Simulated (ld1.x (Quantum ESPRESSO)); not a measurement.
**P: generating and testing a PAW potential**

Do these settings give a usable potential? It is generated, then checked for transferability, scattering, ghosts and hardness.

The numbers are computed with ld1.x (Quantum ESPRESSO) 7.5 (PBE, scalar-relativistic, spin-unpolarised reference atom).

## (1) The design

Typed settings, in words:

| Quantity | Value |
| --- | --- |
| element | phosphorus (P, Z = 15) |
| type | PAW |
| frozen core | [Ne] |
| valence charge | 5 |
| reference configuration | 3s2 3p3 |
| partial waves | 3s (bound): rcut 1.00, rcutus 1.35 bohr; 3s channel at -0.65 Ry: rcut 1.00, rcutus 1.35 bohr; 3p (bound): rcut 1.20, rcutus 1.40 bohr; 3p channel at 0.25 Ry: rcut 1.20, rcutus 1.40 bohr |
| local potential | all-electron potential smoothed inside 1.15 bohr (lloc = -1) |
| core correction | Bessel-smoothed model core inside 1.15 bohr |
| augmentation charge | BESSEL, radius 0.90 bohr |

The nodes and maxima of the atom's own shells, from an earlier all-electron run, set the scale for the radii.

All-electron outer shells of the reference configuration (PBE, scalar-relativistic, ld1.x):

| shell | level (eV) | outermost node (bohr) | outermost maximum (bohr) |
| --- | --- | --- | --- |
| 2s | -173.99 | 0.14 | 0.42 |
| 2p | -124.49 | – | 0.36 |
| 3s | -13.97 | 0.65 | 1.58 |
| 3p | -5.51 | 0.64 | 1.83 |

## (2) The generation run

The input, P.in:

```
 &input
   title='P', zed=15., rel=1, dft='PBE', iswitch=3,
   config='[Ne] 3s2 3p3',
   nld=2, rlderiv=1.55, eminld=-3.0, emaxld=5.0, deld=0.02
 /
 &inputp
   pseudotype=3, lpaw=.true., tm=.true., lloc=-1, rcloc=1.15,
   nlcc=.true., new_core_ps=.true., rcore=1.15,
   which_augfun='BESSEL', rmatch_augfun=0.90,
   file_pseudopw='P.UPF', file_wfcaegen='ae.wfc', file_wfcncgen='nc.wfc', file_beta='beta', file_chi='chi', file_wfcusgen='us.wfc'
 /
4
3S  1  0   2.00   0.00  1.00  1.35  0.0
3S  1  0   0.00  -0.65  1.00  1.35  0.0
3P  2  1   3.00   0.00  1.20  1.40  0.0
3P  2  1   0.00   0.25  1.20  1.40  0.0
 &test
   configts(1)='3s2 3p3'
 /
```

Started as:

```bash
ld1.x < P.in > P.out
```

Output in P.out (without the banner and most projector matrices):

```text
     Program LD1 v.7.5
     --------------------------- All-electron run ----------------------------

     P
     scalar relativistic calculation

     atomic number is 15.00
     dft =PBE   lsd =0 sic =0 latt =0  beta=0.20 tr2=1.0E-14
     Exchange-correlation= PBE
                           (   1   4   3   4   0   0   0)
     mesh =1147 r(mesh) = 101.18493 a.u. xmin = -7.00 dx = 0.01250
     1 Ry =  13.60569312 eV, c = 137.03599908

     n l     nl                  e(Ry)          e(Ha)          e(eV)
     1 0     1S 1( 2.00)      -153.1838       -76.5919     -2084.1715
     2 0     2S 1( 2.00)       -12.7881        -6.3941      -173.9915
     2 1     2P 1( 6.00)        -9.1501        -4.5751      -124.4937
     3 0     3S 1( 2.00)        -1.0267        -0.5134       -13.9693
     3 1     3P 1( 3.00)        -0.4047        -0.2024        -5.5068

     final scf error:  4.6E-15 reached in  24 iterations

     Etot =    -683.805637 Ry,    -341.902819 Ha,   -9303.649657 eV

     Ekin =     685.944791 Ry,     342.972395 Ha,    9332.754319 eV
     Encl =   -1630.856241 Ry,    -815.428120 Ha,  -22188.929540 eV
     Eh   =     307.091979 Ry,     153.545990 Ha,    4178.199232 eV
     Exc  =     -45.986166 Ry,     -22.993083 Ha,    -625.673668 eV

     normalization and overlap integrals

     s(1S/1S) =  1.000000  <r> =   0.1036  <r2> =    0.0144  r(max) =   0.0675
     s(2S/2S) =  1.000000  <r> =   0.5197  <r2> =    0.3221  r(max) =   0.4187
     s(2P/2P) =  1.000000  <r> =   0.4853  <r2> =    0.2957  r(max) =   0.3559
     s(3S/3S) =  1.000000  <r> =   1.8959  <r2> =    4.1855  r(max) =   1.5753
     s(3P/3P) =  1.000000  <r> =   2.3728  <r2> =    6.7870  r(max) =   1.8302

     ------------------------ End of All-electron run ------------------------

     --------------------- Generating PAW atomic setup --------------------

      Generating local potential from pseudized AE potential:
      Matching radius rcloc =   1.1500

      Local pseudo, rcloc= 1.153 Estimated cut-off energy=    17.71 Ry

      Computing core charge for nlcc:

       r > 1.15 : true rho core
      Core charge pseudized with two Bessel functions
      Integrated core pseudo-charge :   2.91
      Wfc-us  3S rcutus= 1.339  Estimated cut-off energy=    23.36 Ry
      Wfc-us  3S rcutus= 1.339  Estimated cut-off energy=    23.81 Ry
      Wfc-us  3P rcutus= 1.408  Estimated cut-off energy=    36.06 Ry
      Wfc-us  3P rcutus= 1.408  Estimated cut-off energy=    36.92 Ry

     Required augmentation: BESSEL   radius:    0.900000
     Suggested rho cutoff for augmentation:  65.96 Ry

     Estimated PAW energy =  -55.142185 Ryd

     The PAW screened D coefficients
     0.72891     0.79230     0.00000     0.00000
     0.79230     0.86087     0.00000     0.00000
     0.00000     0.00000     0.32570     0.43225
     0.00000     0.00000     0.43225     0.57265

     The PAW descreened D coefficients (US)
     0.91283     0.96986     0.00000     0.00000
     0.96986     1.03041     0.00000     0.00000
     0.00000     0.00000     0.46229     0.58114
     0.00000     0.00000     0.58114     0.73032

     ------------------- End of pseudopotential generation -------------------

     [... the all-electron block is printed once more ...]


     Computing logarithmic derivative in   1.54607
     Computing logarithmic derivative in   1.54607
     Computing the partial wave expansion
     R is outside the sphere for l=    0 j= 0.00
     R is outside the sphere for l=    0 j= 0.00
     R is outside the sphere for l=    1 j= 0.00
     R is outside the sphere for l=    1 j= 0.00

     ---------------------- Testing the pseudopotential ----------------------

     P
     scalar relativistic calculation

     atomic number is 15.00   valence charge is  5.00
     dft = SLA  PW   PBX  PBC   lsd =0 sic =0 latt =0  beta=0.20 tr2=1.0E-14
     mesh =1147 r(mesh) = 101.18493 xmin = -7.00 dx = 0.01250

     n l     nl             e AE (Ry)        e PS (Ry)    De AE-PS (Ry)
     1 0     3S   1( 2.00)       -1.02672       -1.02673        0.00001
     2 1     3P   1( 3.00)       -0.40475       -0.40475        0.00000

     eps = 2.8E-15  iter =  3

     Etot =    -683.805637 Ry,    -341.902819 Ha,   -9303.649657 eV
     Etotps =   -55.142195 Ry,     -27.571098 Ha,    -750.247787 eV

     Ekin =      17.106833 Ry,       8.553417 Ha,     232.750324 eV
     Encl =     -36.702714 Ry,     -18.351357 Ha,    -499.365858 eV
     Ehrt =      10.439847 Ry,       5.219923 Ha,     142.041351 eV
     Ecxc =     -45.986162 Ry,     -22.993081 Ha,    -625.673604 eV
     (Ecc =      -4.519209 Ry,      -2.259604 Ha,     -61.486966 eV)

     ---------------------- End of pseudopotential test ----------------------
```

It took 2 s on 1 thread of Intel Xeon Platinum 8488C, shared host. This counts the later configuration tests of the new file too.

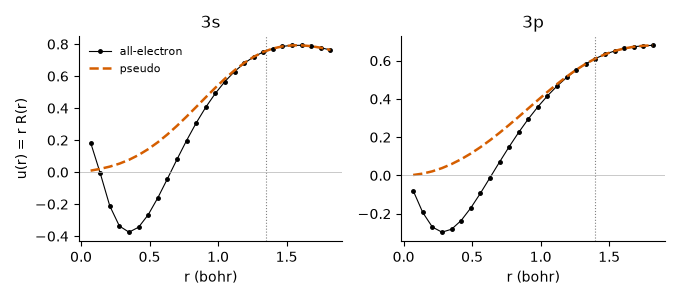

All-electron and pseudo partial waves (3s, 3p), with the matching radii dotted. The curves join 26 sampled radii.

## (3) Transferability test

The input, P.test.in:

```
 &input
   title='P', zed=15., rel=1, dft='PBE', iswitch=2,
   config='[Ne] 3s2 3p3'
 /
 &test
   file_pseudo='P.UPF', nconf=8,
   configts(1)='3s2 3p3',
   configts(2)='3s2 3p2',
   configts(3)='3s2 3p1',
   configts(4)='3s2 3p0',
   configts(5)='3s1 3p0',
   configts(6)='3s2 3p2.5',
   configts(7)='3s1 3p4',
   configts(8)='3s0 3p5'
 /
```

Started as:

```bash
ld1.x < P.test.in > P.test.out
```

P.test.out, the pseudopotential blocks:

```text
     ---------------------- Testing the pseudopotential ----------------------

     P
     scalar relativistic calculation

     atomic number is 15.00   valence charge is  5.00
     dft =SLA  PW   PBX  PBC   lsd =0 sic =0 latt =0  beta=0.20 tr2=1.0E-14
     mesh =1147 r(mesh) = 101.18493 xmin = -7.00 dx = 0.01250

     n l     nl             e AE (Ry)        e PS (Ry)    De AE-PS (Ry)
     1 0     3S   1( 2.00)       -1.02672       -1.02673        0.00001
     2 1     3P   1( 3.00)       -0.40475       -0.40475        0.00000

     eps = 2.8E-15  iter =  3

     Etot =    -683.805637 Ry,    -341.902819 Ha,   -9303.649656 eV
     Etotps =   -55.142195 Ry,     -27.571098 Ha,    -750.247787 eV

     Ekin =      17.106833 Ry,       8.553417 Ha,     232.750324 eV
     Encl =     -36.702714 Ry,     -18.351357 Ha,    -499.365858 eV
     Ehrt =      10.439847 Ry,       5.219923 Ha,     142.041351 eV
     Ecxc =     -45.986162 Ry,     -22.993081 Ha,    -625.673604 eV
     (Ecc =      -4.519209 Ry,      -2.259604 Ha,     -61.486966 eV)

     ---------------------- End of pseudopotential test ----------------------

     ---------------------- Testing the pseudopotential ----------------------

     P
     [...]
     n l     nl             e AE (Ry)        e PS (Ry)    De AE-PS (Ry)
     1 0     3S   1( 2.00)       -1.71157       -1.71180        0.00023
     2 1     3P   1( 2.00)       -1.04479       -1.04494        0.00015

     eps = 6.6E-15  iter =  6

     Etot =    -683.090526 Ry,    -341.545263 Ha,   -9293.920071 eV
     Etotps =   -54.426992 Ry,     -27.213496 Ha,    -740.516952 eV
     dEtot_ae =       0.715111 Ry
     dEtot_ps =       0.715203 Ry,   Delta E=      -0.000092 Ry

     [...]
     ---------------------- End of pseudopotential test ----------------------

     ---------------------- Testing the pseudopotential ----------------------

     P
     [...]
     n l     nl             e AE (Ry)        e PS (Ry)    De AE-PS (Ry)
     1 0     3S   1( 2.00)       -2.49572       -2.49696        0.00123
     2 1     3P   1( 1.00)       -1.78418       -1.78520        0.00102

     eps = 7.5E-15  iter =  8

     Etot =    -681.683248 Ry,    -340.841624 Ha,   -9274.773073 eV
     Etotps =   -53.019144 Ry,     -26.509572 Ha,    -721.362200 eV
     dEtot_ae =       2.122390 Ry
     dEtot_ps =       2.123052 Ry,   Delta E=      -0.000662 Ry

     [...]
     ---------------------- End of pseudopotential test ----------------------

     ---------------------- Testing the pseudopotential ----------------------

     P
     [...]
     n l     nl             e AE (Ry)        e PS (Ry)    De AE-PS (Ry)
     1 0     3S   1( 2.00)       -3.35247       -3.35646        0.00399
     2 1     3P   1( 0.00)       -2.59815       -2.60174        0.00360

     eps = 1.7E-16  iter =  7

     Etot =    -679.497469 Ry,    -339.748735 Ha,   -9245.034047 eV
     Etotps =   -50.831143 Ry,     -25.415572 Ha,    -691.592939 eV
     dEtot_ae =       4.308168 Ry
     dEtot_ps =       4.311052 Ry,   Delta E=      -0.002884 Ry

     [...]
     ---------------------- End of pseudopotential test ----------------------
```

4 tests gave no usable energy difference (3s1 3p0; 3s2 3p2.5; 3s1 3p4; 3s0 3p5); the test run stopped with "negative rho".

The tests as a table, with energies relative to 3s2 3p3.

| valence configuration | charge | ΔE all-electron (eV) | error AE − PS (meV) |
| --- | --- | --- | --- |
| 3s2 3p2 | +1 | 9.730 | -1.3 |
| 3s2 3p1 | +2 | 28.877 | -9.0 |
| 3s2 3p0 | +3 | 58.616 | -39 |

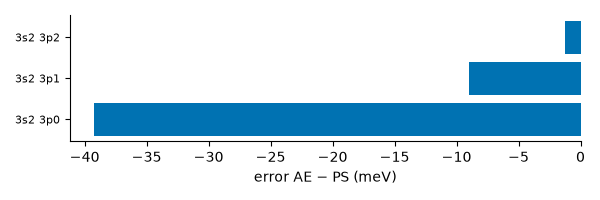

Error of the potential in each test configuration.

## (4) Does it scatter like the atom?

Taken from the files of the generation run. The phase is arctan(r·u′/u) with u = r·R, unwrapped, with energies in Ry. A pole is an energy at which the radial function vanishes at the test radius. The pseudo phase is shifted by a multiple of π to meet the all-electron one at the reference energy. Levels narrower than the energy grid can be missing from the poles. The last column is the largest difference on the grid between −1 and +1 Ry.

| channel | radius (bohr) | reference (Ry) | poles AE | poles PS | window around the reference with phases within 0.05 rad (Ry) | largest difference near zero (rad) |
| --- | --- | --- | --- | --- | --- | --- |
| s | 1.55 | -1.03 | none | none | the whole range | 0.000 |
| p | 1.55 | -0.40 | none | 2.65 | below 2.4 | 0.001 |

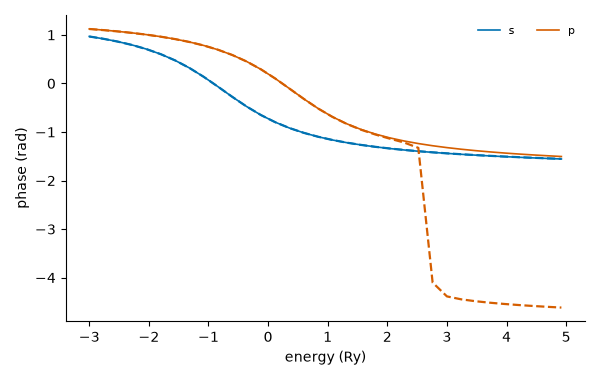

Phases by channel: all-electron solid, pseudo dashed.

## (5) Cutoff and ghost test in a Bessel basis

This step uses the generator's waves and projectors in a separate script. Basis: spherical Bessel functions vanishing at 20 bohr, q² up to the cutoff; potential fixed at the reference.

All-electron valence levels (Ry): 3s -1.0267, 3p -0.4047. The lowest levels of each channel (Ry) by cutoff; the last column sums, over occupied levels, occupation times the distance from the level at 400 Ry. A positive value at high cutoff is not a bound level.

```
cutoff (Ry)     s #1     s #2     p #1    d #1    f #1  Σ f·Δε (mRy)
          8  -1.0309  -0.0300  -0.4011  0.0641  0.1143          19.4
         12  -1.0345  -0.0301  -0.4033  0.0640  0.1143          19.8
         18  -1.0434  -0.7134  -0.4039  0.0639  0.1143          36.0
         21  -1.8451  -1.0246  -0.4042  0.0639  0.1143           5.9
         25  -2.7249  -1.0262  -0.4046  0.0639  0.1143           1.7
         35  -4.1059  -1.0264  -0.4047  0.0639  0.1143           0.9
         45  -4.4292  -1.0266  -0.4047  0.0639  0.1143           0.3
        400  -4.5068  -1.0267  -0.4048  0.0639  0.1143           0.0
```

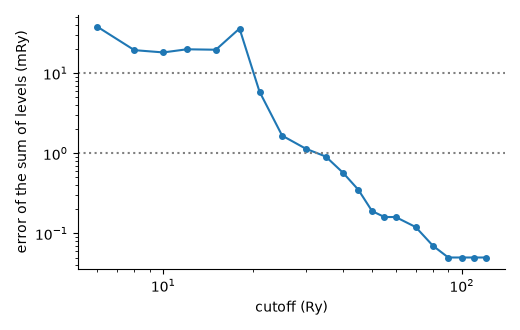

Occupation-weighted error of the valence levels against the cutoff; the dotted lines mark 10 and 1 mRy.

The sum stays within 10 mRy from 21 Ry and within 1 mRy from 35 Ry. The sum leaves out empty levels, which can need more. Ghost test: ghost state, bound below the all-electron valence or empty levels of the same l: s at -61.3 eV.

## (6) Results

```
                                                quantity                                    value
               cutoffs for 10 and 1 mRy, occupied levels                          21 Ry and 35 Ry
                                            bound ghosts                           s at -61.32 eV
                            largest test error (AE − PS)  -39 meV, for 3s2 3p0 (4 tests unsolved)
largest phase difference near zero energy, channels read                                0.001 rad
         lowest eigenvalue of the overlap (Bessel basis)                                0.582 (s)
```

What this shows: It has a bound ghost (s), a state that the atom doesn't have, and that rules the file out. By total energies transferability is fair where solved: the largest error is 39 meV on 58.6 eV, for 3s2 3p0. That test lies far up in energy; among those under 40 eV, nearer to bonding, the largest error is 9.0 meV. The test run broke off, so later configurations gave nothing; the verdict rests on few tests. The potential is soft on the atom at that tolerance: the looser tolerance needs 21 Ry. The slowest occupied level is 3s: taken alone it needs 25 Ry to come within 1 mRy, against 18 Ry for 3p. Near zero energy the phases of the channels with partial waves agree within 0.001 rad. All of this concerns the isolated atom, not yet a solid.
